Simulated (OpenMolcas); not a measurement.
**BH3 (SMILES [H]B([H])[H]) at 3 levels**

Aim: a comparison of 3 runs (HF/3-21G, PBE0/3-21G, MP2/3-21G) of BH3. 

Program for the calculation: OpenMolcas 26.06.

1 further run of the same task is left out (set aside as unsound or not needed).

## Step 1: The molecule

BH3: 4 atoms, total charge 0, spin state singlet. As SMILES, `[H]B([H])[H]`. The B1–H4 distance was set to 1.747 Å, away from the relaxed value. At this shape a bond of the SMILES string is far longer than usual.

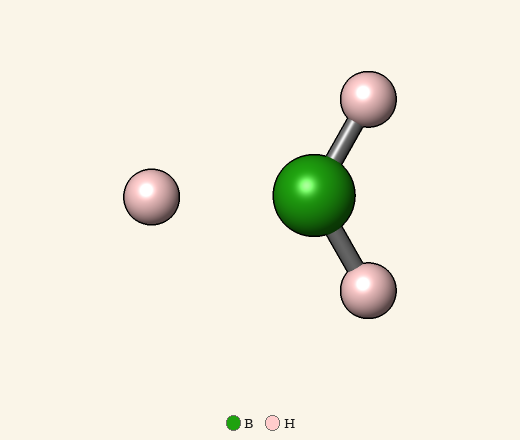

Viewed from a chosen angle; boron green, hydrogen pink.

## Step 2: The energy at HF/3-21G (run 1)

Input file mol.input:

```
&GATEWAY
BASLIB=$CurrDir
COORD
4
angstrom
B        0.304411       0.496639      -0.004485
H        1.468221       0.466289       0.012195
H       -0.250989       1.520019      -0.021735
H       -0.608600      -0.993120       0.004770
BASIS=3-21G
GROUP=NoSym
&SEWARD
&SCF
THRESHOLDS=1e-10 1e-07 1e-07 1e-05
PRORBITALS=1 1
```

The basis set 3-21G is read from a file made from the Basis Set Exchange's data (not shown).

The run is started by

```sh
export MOLCAS_MEM=1860
pymolcas mol.input > mol.log
```

Output:

```text
--- Start Module: gateway ---
[...]
--- Stop Module: gateway /rc=_RC_ALL_IS_WELL_ ---
--- Start Module: seward ---
[...]
      Basis functions           15
--- Stop Module: seward /rc=_RC_ALL_IS_WELL_ ---
--- Start Module: scf ---
[...]
       Convergence after  10 Iterations
[...]
::    Total SCF energy                                -26.1701637296
[...]
      Total spin, S                                     0.0000000000
[...]
      Total electronic charge=    8.000000
      Total            charge=   -0.000000
[...]
      Dipole Moment (debye):
      Origin of the operator (angstrom)=    0.2825    0.4610   -0.0039
                   X=  4.6058E-01               Y=  7.5113E-01               Z= -8.8745E-03           Total=  8.8114E-01
      Quadrupole Moment (debye*angstrom):
[...]
--- Stop Module: scf /rc=_RC_ALL_IS_WELL_ ---
[...]
```

It took 1.5 s on 1 thread of Arm Neoverse V1, shared host; peak memory 0.37 GiB.

## Step 3: A single-point energy at PBE0/3-21G (run 2)

Input file mol.input:

```
* BH3 Kohn-Sham DFT
>>> EXPORT MOLCAS_PRINT=2

&GATEWAY
 BASLIB=$CurrDir
 COORD
 4
 angstrom
 B        0.304411       0.496639      -0.004485
 H        1.468221       0.466289       0.012195
 H       -0.250989       1.520019      -0.021735
 H       -0.608600      -0.993120       0.004770
 BASIS=3-21G
 GROUP=NoSym

&SEWARD
 GRIDINPUT
 Grid=UltraFine
 End of Grid

&SCF
 KSDFT=PBE0
 THRESHOLDS=1e-10 1e-07 1e-07 1e-05
 PRORBITALS=1 1
```

The basis set 3-21G is read from a file made from the Basis Set Exchange's data (not shown).

The run is started by

```sh
export MOLCAS_MEM=1860
pymolcas mol.input > mol.log
```

Output:

```text
--- Start Module: gateway ---
[...]
--- Stop Module: gateway /rc=_RC_ALL_IS_WELL_ ---
--- Start Module: seward ---
[...]
      Basis functions           15
--- Stop Module: seward /rc=_RC_ALL_IS_WELL_ ---
--- Start Module: scf ---
[...]
       Convergence after   9 Iterations
[...]
::    Total KS-DFT energy                             -26.3443615225
[...]
      Total spin, S                                     0.0000000000
[...]
      Total electronic charge=    8.000000
      Total            charge=   -0.000000
[...]
      Dipole Moment (debye):
      Origin of the operator (angstrom)=    0.2825    0.4610   -0.0039
                   X=  3.8223E-01               Y=  6.2331E-01               Z= -6.9983E-03           Total=  7.3121E-01
      Quadrupole Moment (debye*angstrom):
[...]
--- Stop Module: scf /rc=_RC_ALL_IS_WELL_ ---
[...]
```

It took 3.6 s on 1 thread of Arm Neoverse V1, shared host; peak memory 0.37 GiB.

## Step 4: The energy at MP2/3-21G (run 3)

Input file mol.inp:

```
* BH3 MP2

&GATEWAY
 BASLIB=$CurrDir
 COORD
 4
 angstrom
 B        0.304411       0.496639      -0.004485
 H        1.468221       0.466289       0.012195
 H       -0.250989       1.520019      -0.021735
 H       -0.608600      -0.993120       0.004770
 BASIS=3-21G
 GROUP=NoSym

&SEWARD

&SCF
 THRESHOLDS=1e-10 1e-07 1e-07 1e-05
 PRORBITALS=1 1

&MBPT2
 FROZEN=1
```

The basis set 3-21G is read from a file made from the Basis Set Exchange's data (not shown).

The run is started by

```sh
export MOLCAS_MEM=1860
pymolcas mol.inp > mol.log
```

Output:

```text
--- Start Module: gateway ---
[...]
--- Stop Module: gateway /rc=_RC_ALL_IS_WELL_ ---
[...]
      Basis functions           15
[...]
--- Start Module: scf ---
[...]
       Convergence after  10 Iterations
[...]
::    Total SCF energy                                -26.1701637296
[...]
      Total spin, S                                     0.0000000000
[...]
      Total electronic charge=    8.000000
      Total            charge=   -0.000000
[...]
      Dipole Moment (debye):
      Origin of the operator (angstrom)=    0.2825    0.4610   -0.0039
                   X=  4.6058E-01               Y=  7.5113E-01               Z= -8.8745E-03           Total=  8.8114E-01
      Quadrupole Moment (debye*angstrom):
[...]
--- Stop Module: scf /rc=_RC_ALL_IS_WELL_ ---
--- Start Module: mbpt2 ---
[...]
WARNING!
Default frozen orbitals as non valence orbitals is overwritten by user input.
Default values:   1
[...]
       Reference weight ( Cref**2 )         =        0.97121
::    Total MBPT2 energy                              -26.2297108554
[...]
      Total MBPT2 calculations                           0.03      0.03
--- Stop Module: mbpt2 /rc=_RC_ALL_IS_WELL_ ---
[...]
```

Run time: 1.6 s. Hardware: 1 thread of Arm Neoverse V1, shared host; peak memory 0.37 GiB.

## Step 5: All runs side by side

| run | level | integration grid | frozen core orbitals | energy (Eh) | dipole moment (D) of the reference | HOMO energy (eV) | LUMO energy (eV) | wall time |
| --- | --- | --- | --- | --- | --- | --- | --- | --- |
| 1 | HF/3-21G | – | – | -26.170164 | 0.88 | -11.20 | 1.81 | 1.5 s |
| 2 | PBE0/3-21G | UltraFine | – | -26.344362 | 0.73 | -8.37 | -2.07 | 3.6 s |
| 3 | MP2/3-21G | – | 1 | -26.229711 | 0.88 | -11.20 | 1.81 | 1.6 s |

## Step 6: Outcome

```
                                         quantity         value
                              run 3: total energy  -26.22971 Eh
        run 3: dipole moment (mean-field density)        0.88 D
       run 3: HOMO energy (Hartree–Fock orbitals)     -11.20 eV
       run 3: LUMO energy (Hartree–Fock orbitals)       1.81 eV
     run 3: HOMO–LUMO gap (Hartree–Fock orbitals)      13.01 eV
run 3: correlation energy (1 core orbital frozen)     -59.5 mEh
```

All runs together took 6.7 s, the longest 3.6 s.
